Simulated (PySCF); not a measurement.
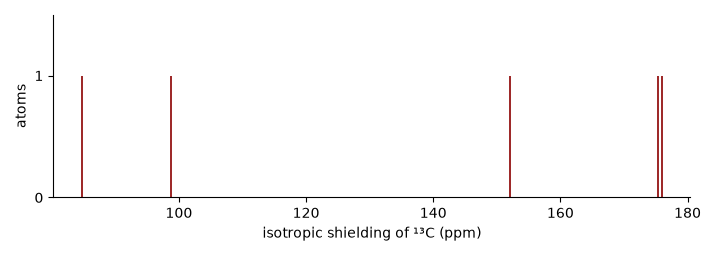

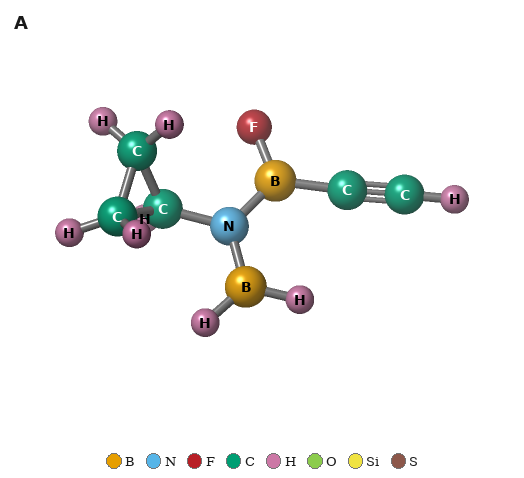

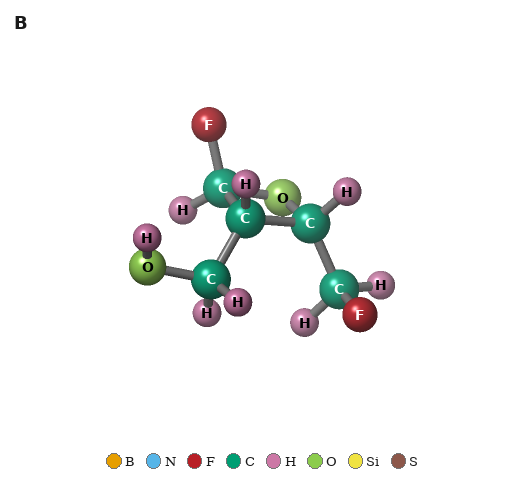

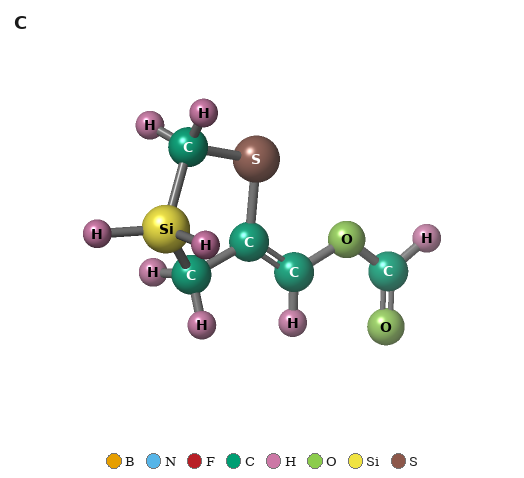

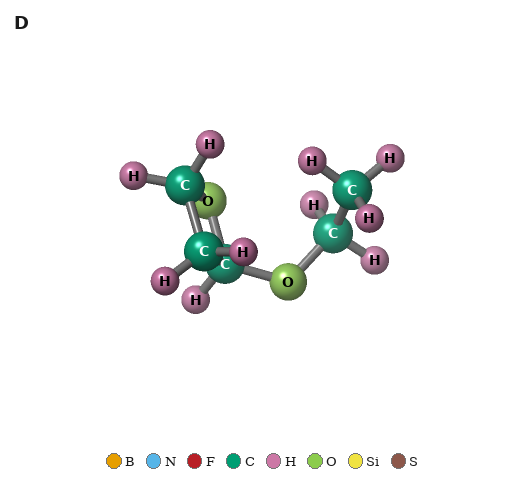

The sticks are computed shieldings of one of the molecules, for one fixed geometry (GFN2-xTB) with near-equal lines merged to their mean. Low shielding means a high chemical shift. Method: GIAO PBE0/pcSseg-1 NMR shielding, non-relativistic, gas phase (PySCF 2.14.0).

Question: Match the spectrum to a structure.

Answer: A, `BN(B(F)C#C)C1CC1`. Its 5 C atoms give lines at 84.8, 98.8, 152.1, 175.4, 175.9 ppm.

The geometry is semi-empirical. Around B, Si such bond lengths and angles can be off by a tenth of an ångström or more and by several degrees, and values that hang on the shape move with them.

Run times: 4 timed runs behind this (PBE0/pcSseg-1 NMR shielding; inputs of 17 atoms) took 38 to 85 s of wall time each, on one thread of Arm Neoverse N1. The hosts were shared with other jobs, which can slow a run.
